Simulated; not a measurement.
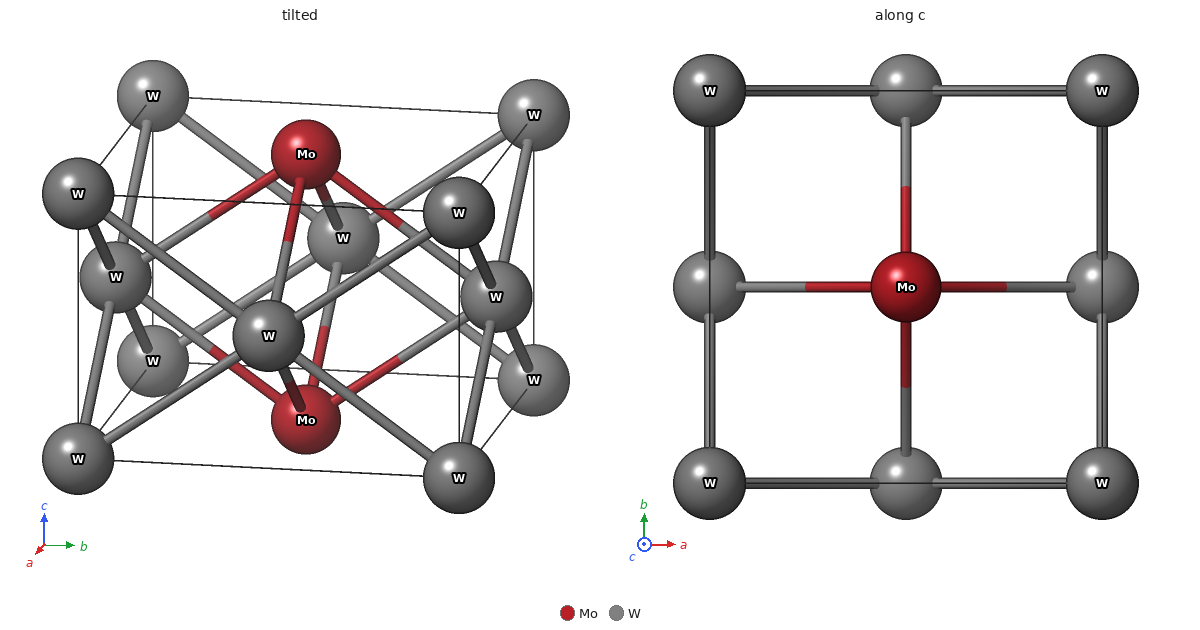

Figure: ball-and-stick view slightly off an axis and along the c axis. Thin lines show the conventional unit cell, with boundary atoms drawn in all their periodic places.

MoW$_{3}$, space group P4/mmm (No. 123), a = 4.495 Å, b = 4.495 Å, c = 3.177 Å, α = 90.00°, β = 90.00°, γ = 90.00°. The initial geometry was a structure type filled with these elements by a generator (whether the compound takes this form wasn't checked). Earlier steps of the study may have refined or changed the cell and positions. The program was used for an electronic-structure calculation on it.

This one geometry was computed with an electronic-structure code (DFT, plane waves, PAW) at three levels of theory: PBE, r2SCAN and PBE with spin-orbit coupling.

Q: Which level gives the highest pressure at this volume, and what does that say about its equilibrium volume?

A: Highest: PBE (0.0 GPa) and PBE with spin-orbit coupling (0.2 GPa), which points to the largest equilibrium volume. Lowest, with the smallest volume: r2SCAN (-3.9 GPa). Levels within 0.5 GPa of each other can't be told apart.

Q: How does the band gap change with the level of theory?

A: All levels give a metal.

Q: Collect the results in a table.

A:
| level | cutoff (eV) | k-mesh of the run's cell | gap (eV) | pressure (GPa) |
| --- | --- | --- | --- | --- |
| PBE | 420 | 10×10×14 | metal | 0.0 |
| r2SCAN | 500 | 10×10×14 | metal | -3.9 |
| PBE with spin-orbit coupling | 420 | 10×10×14 | metal | 0.2 |

Gaps are taken on the k-mesh, the band path or extra points of each run.

Wall time of the runs with 4 atoms in the input: PBE single point, 83 s; r2SCAN single point, 2 min; PBE single point with spin-orbit coupling, 3.5 min. They ran on one thread of Intel Xeon at 2.7 GHz. Launch command: `dft run input.yaml --threads 1 --pin off --max-ram 2560MiB --backend cpu --events-out ev --progress --plain --runs-dir out`. The times give a sense of scale, and aren't a controlled comparison. The hosts were shared, so the times are rough. The program was a development build.
